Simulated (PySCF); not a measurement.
## C4H10Si (charge +1): geometry relaxation

System: C4H10Si, charge +1, multiplicity 2, SMILES C[CH+][Si](C)C.
Method: PBE0-D3(BJ)/def2-SVP geometry optimisation, gas phase (PySCF 2.14.0).

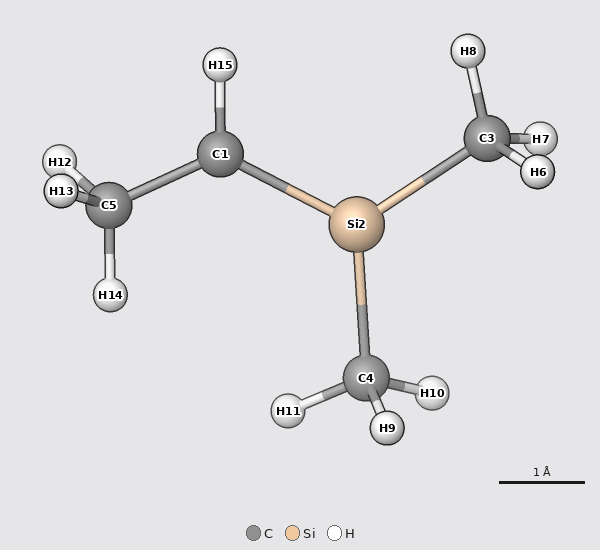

**Figure 1.** The input geometry (ball-and-stick view, seen at a tilt; atoms are numbered from 1 in the order of the input). Bond lengths as drawn: C–C 1.46 Å, C–H 1.09 to 1.10 Å and C–Si 1.84 to 1.88 Å.

## Input file
```
{"job": {"xc": "PBE0", "basis": "def2-SVP", "d3": "d3bj", "grid": 1, "kind": "geom"}, "charge": 1, "multiplicity": 2}
C     -0.032352     0.869573    -0.271505
Si    -1.388838    -0.365573    -0.219371
C     -1.746239    -1.339266    -1.784072
C     -2.380036    -0.668040     1.347914
C      0.443044     1.701679     0.835372
H     -1.608273    -2.407551    -1.623130
H     -2.775274    -1.198202    -2.111513
H     -1.096262    -1.044865    -2.606793
H     -2.061201    -1.585175     1.842751
H     -3.441436    -0.778819     1.125126
H     -2.279167     0.143327     2.067487
H      0.377119     2.760760     0.561119
H      1.516252     1.540186     0.987009
H     -0.081264     1.538367     1.771625
H      0.491751     1.017334    -1.210106
```

The first line tells a small driver script what to run in PySCF; the rest is the geometry in Å.

Run as:
```bash
OMP_NUM_THREADS=1 python <driver script> task.json out
```

## Output
```
step   0  E = -447.12505449  max force = 0.014946
step   1  E = -447.12767608  max force = 0.008042
step   2  E = -447.12833054  max force = 0.002845
step   3  E = -447.12847243  max force = 0.001327
step   4  E = -447.12849212  max force = 0.000400
step   5  E = -447.12850718  max force = 0.000349
step   6  E = -447.12851062  max force = 0.000186
optimisation converged
```

## Trajectory as extended XYZ (Å, eV, eV/Å), 7 frames, from step=0 to step=6
```
15
Properties=species:S:1:pos:R:3:forces:R:3 step=0 energy=-12166.89246
C    -0.0323    0.8696   -0.2715   -0.6503  -0.4526   0.4081
Si   -1.3888   -0.3656   -0.2194   -0.1380  -0.2397  -0.1948
C    -1.7462   -1.3393   -1.7841    0.3379   0.6346   0.7111
C    -2.3800   -0.6680    1.3479    0.5154   0.4367  -0.7686
C     0.4430    1.7017    0.8354   -0.1672  -0.1750  -0.0812
H    -1.6083   -2.4076   -1.6231    0.0332  -0.4816   0.2262
H    -2.7753   -1.1982   -2.1115   -0.5185   0.0915  -0.0061
H    -1.0963   -1.0449   -2.6068    0.3010   0.2014  -0.2051
H    -2.0612   -1.5852    1.8428    0.2274  -0.4627   0.1080
H    -3.4414   -0.7788    1.1251   -0.3710  -0.0896  -0.2529
H    -2.2792    0.1433    2.0675    0.1486   0.3329   0.2057
H     0.3771    2.7608    0.5611   -0.0626   0.3784  -0.0984
H     1.5163    1.5402    0.9870    0.3768  -0.0946   0.0688
H    -0.0813    1.5384    1.7716   -0.1616   0.0001   0.4174
H     0.4918    1.0173   -1.2101    0.1290  -0.0798  -0.5383
15
Properties=species:S:1:pos:R:3:forces:R:3 step=1 energy=-12166.96379
C    -0.0520    0.8332   -0.3715   -0.0139  -0.1301  -0.3007
Si   -1.3910   -0.3831   -0.2550   -0.0559   0.0875   0.4135
C    -1.9278   -1.4037   -1.6870    0.1393   0.0400  -0.0949
C    -2.1818   -0.5591    1.4011   -0.1642  -0.1338  -0.1769
C     0.4425    1.6865    0.7181    0.0295   0.0346   0.0442
H    -1.8176   -2.4807   -1.4600    0.0032   0.0886   0.0491
H    -2.9950   -1.2367   -1.9220    0.0594   0.0406   0.0853
H    -1.3298   -1.1718   -2.5819   -0.0378  -0.0296   0.0061
H    -1.8196   -1.4782    1.8983   -0.0026   0.0110  -0.0392
H    -3.2713   -0.6778    1.2733    0.0124  -0.0262   0.0562
H    -1.9925    0.2894    2.0739    0.0488   0.0118  -0.0664
H     0.3737    2.7521    0.4226   -0.0030  -0.0211  -0.0052
H     1.5278    1.5171    0.8629   -0.0161  -0.0025  -0.0103
H    -0.0690    1.5496    1.6802    0.0194   0.0116  -0.0240
H     0.4476    0.9481   -1.3464   -0.0184   0.0176   0.0632
15
Properties=species:S:1:pos:R:3:forces:R:3 step=2 energy=-12166.98160
C    -0.0771    0.8141   -0.3656    0.0130   0.0292   0.0831
Si   -1.4223   -0.3849   -0.1892    0.1463   0.1359  -0.0078
C    -1.8816   -1.3580   -1.6703   -0.0277  -0.0653  -0.0144
C    -2.2506   -0.6045    1.4351   -0.0948  -0.0664  -0.0808
C     0.4746    1.6976    0.6724    0.0102   0.0121   0.0108
H    -1.7678   -2.4361   -1.4620   -0.0332  -0.0129  -0.0087
H    -2.9421   -1.1906   -1.9249   -0.0181  -0.0242   0.0031
H    -1.2602   -1.0965   -2.5396   -0.0142   0.0012   0.0320
H    -1.8850   -1.5291    1.9178    0.0238   0.0012  -0.0142
H    -3.3368   -0.7332    1.2938    0.0140   0.0045   0.0038
H    -2.0728    0.2350    2.1210    0.0338   0.0253  -0.0006
H     0.4078    2.7518    0.3398    0.0012   0.0009   0.0022
H     1.5622    1.5162    0.7757   -0.0003   0.0029   0.0006
H     0.0042    1.6045    1.6593   -0.0119  -0.0035   0.0131
H     0.3913    0.8985   -1.3568   -0.0419  -0.0408  -0.0222
15
Properties=species:S:1:pos:R:3:forces:R:3 step=3 energy=-12166.98546
C    -0.0688    0.8235   -0.3586    0.0250   0.0148  -0.0061
Si   -1.4117   -0.3790   -0.2021    0.0460   0.0529   0.0182
C    -1.8927   -1.3691   -1.6672    0.0270  -0.0017  -0.0162
C    -2.2450   -0.6041    1.4150   -0.0682  -0.0212  -0.0100
C     0.4774    1.7049    0.6849   -0.0145  -0.0091   0.0113
H    -1.7855   -2.4455   -1.4472   -0.0067  -0.0054   0.0081
H    -2.9560   -1.2002   -1.9097   -0.0108   0.0028   0.0078
H    -1.2812   -1.1216   -2.5464   -0.0088  -0.0112  -0.0104
H    -1.8763   -1.5295    1.8935    0.0136  -0.0020   0.0005
H    -3.3309   -0.7324    1.2742    0.0089   0.0036   0.0047
H    -2.0634    0.2348    2.1014    0.0085  -0.0019   0.0126
H     0.4100    2.7601    0.3558   -0.0026  -0.0007  -0.0018
H     1.5648    1.5253    0.7923   -0.0011  -0.0027  -0.0012
H     0.0024    1.6075    1.6696   -0.0059  -0.0035   0.0033
H     0.4007    0.9102   -1.3490   -0.0103  -0.0148  -0.0209
15
Properties=species:S:1:pos:R:3:forces:R:3 step=4 energy=-12166.98600
C    -0.0607    0.8281   -0.3653   -0.0098  -0.0044   0.0153
Si   -1.4038   -0.3723   -0.2078   -0.0160  -0.0186  -0.0206
C    -1.8932   -1.3706   -1.6659    0.0193   0.0086  -0.0003
C    -2.2412   -0.6007    1.4076   -0.0121   0.0078   0.0061
C     0.4724    1.7028    0.6904    0.0173   0.0107  -0.0185
H    -1.7908   -2.4457   -1.4368    0.0001  -0.0011   0.0063
H    -2.9582   -1.1995   -1.9004   -0.0032   0.0051   0.0032
H    -1.2882   -1.1340   -2.5524   -0.0042  -0.0079  -0.0092
H    -1.8700   -1.5273    1.8824    0.0053  -0.0018  -0.0005
H    -3.3269   -0.7283    1.2680    0.0016   0.0033  -0.0033
H    -2.0568    0.2354    2.0973   -0.0059  -0.0120   0.0096
H     0.4044    2.7602    0.3686    0.0019   0.0033   0.0033
H     1.5592    1.5255    0.8069    0.0021   0.0030   0.0038
H    -0.0126    1.5955    1.6693    0.0011  -0.0013  -0.0058
H     0.4101    0.9158   -1.3554    0.0024   0.0055   0.0105
15
Properties=species:S:1:pos:R:3:forces:R:3 step=5 energy=-12166.98641
C    -0.0604    0.8300   -0.3595    0.0004  -0.0001  -0.0074
Si   -1.4042   -0.3708   -0.2061   -0.0180  -0.0122   0.0051
C    -1.8908   -1.3691   -1.6653    0.0106   0.0087   0.0027
C    -2.2487   -0.6068    1.4056    0.0153   0.0118   0.0019
C     0.4784    1.7087    0.6898   -0.0034  -0.0020  -0.0013
H    -1.7910   -2.4439   -1.4331    0.0016   0.0010   0.0034
H    -2.9561   -1.1968   -1.8985    0.0012   0.0034  -0.0002
H    -1.2869   -1.1364   -2.5535   -0.0015  -0.0038  -0.0024
H    -1.8771   -1.5358    1.8757   -0.0010  -0.0023  -0.0028
H    -3.3336   -0.7346    1.2617   -0.0035   0.0011  -0.0052
H    -2.0670    0.2242    2.1022   -0.0051  -0.0074   0.0027
H     0.4110    2.7649    0.3639   -0.0004  -0.0006   0.0006
H     1.5654    1.5302    0.8035   -0.0005  -0.0002   0.0008
H    -0.0036    1.6062    1.6707    0.0009   0.0007  -0.0004
H     0.4086    0.9149   -1.3506    0.0032   0.0020   0.0023
15
Properties=species:S:1:pos:R:3:forces:R:3 step=6 energy=-12166.98650
C    -0.0601    0.8303   -0.3585   -0.0015   0.0002  -0.0044
Si   -1.4043   -0.3702   -0.2056   -0.0027  -0.0003   0.0021
C    -1.8888   -1.3677   -1.6655    0.0012   0.0002   0.0013
C    -2.2502   -0.6083    1.4048    0.0096   0.0048   0.0023
C     0.4783    1.7095    0.6904   -0.0022  -0.0010   0.0010
H    -1.7902   -2.4423   -1.4320   -0.0003   0.0003   0.0003
H    -2.9538   -1.1945   -1.8994    0.0012   0.0005  -0.0020
H    -1.2843   -1.1365   -2.5537    0.0009  -0.0009   0.0003
H    -1.8797   -1.5392    1.8721   -0.0033  -0.0023  -0.0025
H    -3.3350   -0.7352    1.2583   -0.0021   0.0002  -0.0021
H    -2.0697    0.2199    2.1048   -0.0021  -0.0025   0.0007
H     0.4112    2.7656    0.3639   -0.0002  -0.0001   0.0004
H     1.5651    1.5309    0.8049   -0.0002  -0.0001   0.0006
H    -0.0042    1.6078    1.6711   -0.0001   0.0003   0.0010
H     0.4097    0.9147   -1.3493    0.0019   0.0007   0.0009
```

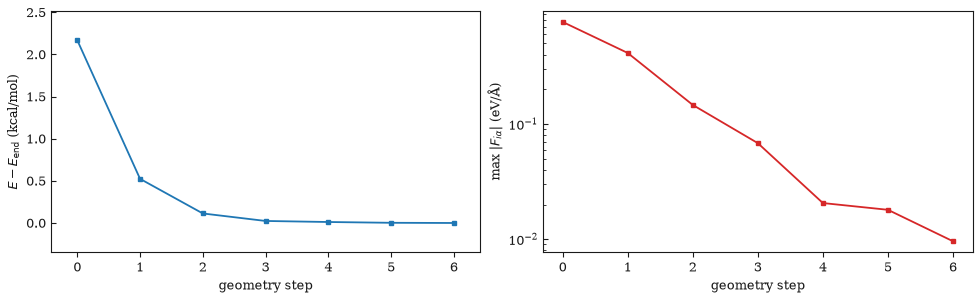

**Figure 2.** Progress of the relaxation, step by step (steps are counted from 0).

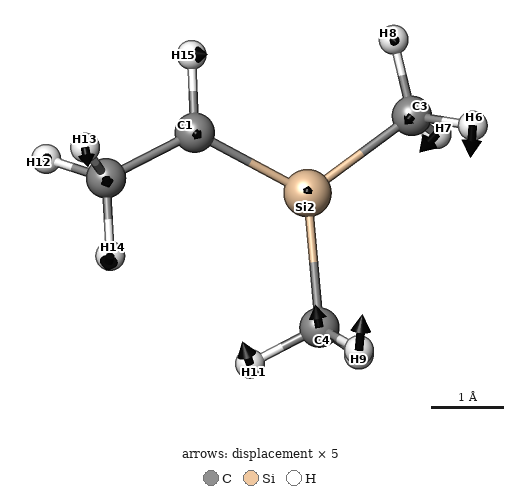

**Figure 3.** The starting structure with the displacements as black arrows, magnified 5 times (ball-and-stick view, seen at a tilt). The two geometries are laid on each other by the best rigid fit. The energy falls by 2.17 kcal/mol in 6 geometry steps. The largest force component goes from 0.77 to 0.0096 eV/Å. The largest move after the best rigid fit is that of H9, 0.10 Å. Largest moves by element: H 0.10 Å, C 0.07 Å, Si 0.02 Å. Among the contacts that change: Si2–C3 1.877 → 1.833 Å, C1–Si2 1.835 → 1.809 Å, C4–H9 1.090 → 1.106 Å, C1–H15 1.085 → 1.100 Å. Among the angles that change: Si2–C4–H9 111.1° → 109.0°. (Atoms are counted from 1 in the order of the input.)

## Key numbers

```json
{"quantity": "outcome", "value": "converged"}
{"quantity": "total energy", "value": "−447.128511 hartree"}
{"quantity": "⟨S²⟩", "value": "0.753"}
{"quantity": "point group", "value": "C1"}
{"quantity": "hardware", "value": "1 CPU thread, shared host"}
{"quantity": "wall time", "value": "67 s"}
{"quantity": "peak memory", "value": "0.87 GiB"}
```

Hardware: one thread of Intel Xeon Platinum 8259CL. The machine was shared with other jobs.
